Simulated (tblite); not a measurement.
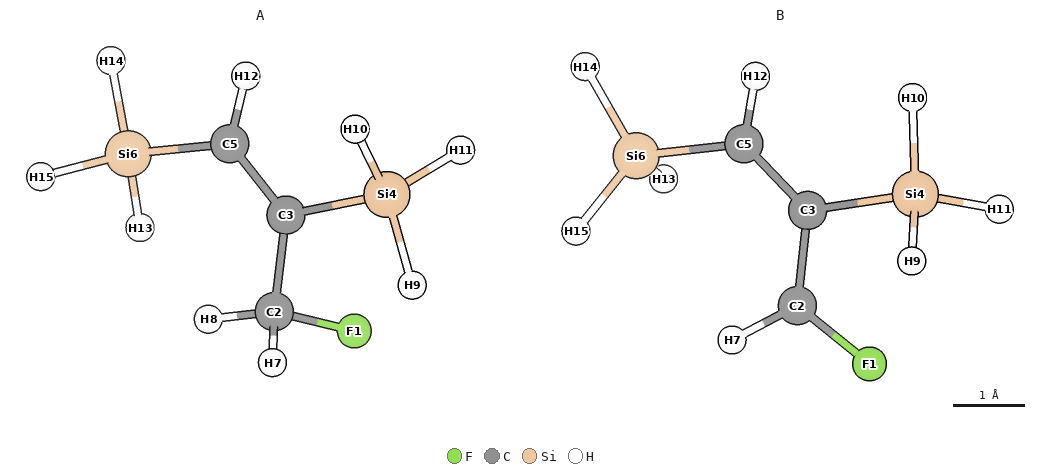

Two geometries of C$_{3}$H$_{9}$FSi$_{2}$, drawn at one scale. One is the start of a relaxation, the other its converged end. Style: ball-and-stick. Shown at a tilt.

All numbers below come from tblite, GFN2-xTB geometry optimisation, gas phase. 

Question: Which geometry has the lower energy?

Answer: Structure B is the relaxed one. The largest move after the best rigid fit is that of H8, 1.17 Å. By element the largest moves are H 1.17 Å, F 1.16 Å, Si 0.20 Å, C 0.11 Å. Among the contacts that change: C5–Si6 1.840 → 1.882 Å, Si4–H10 1.502 → 1.465 Å, C3–Si4 1.861 → 1.895 Å, Si6–H15 1.494 → 1.467 Å. Among the angles between lasting bonds that change: F1–C2–H8 113.5° → 106.5°, Si4–C3–C5 118.3° → 124.4°, H14–Si6–H15 105.1° → 109.9°. Among other motions, groups turn about C2–C3 by about 65°, C3–Si4 by about 40°, C5–Si6 by about 30°. After 128 geometry steps the energy has fallen by 30.6 kJ/mol.
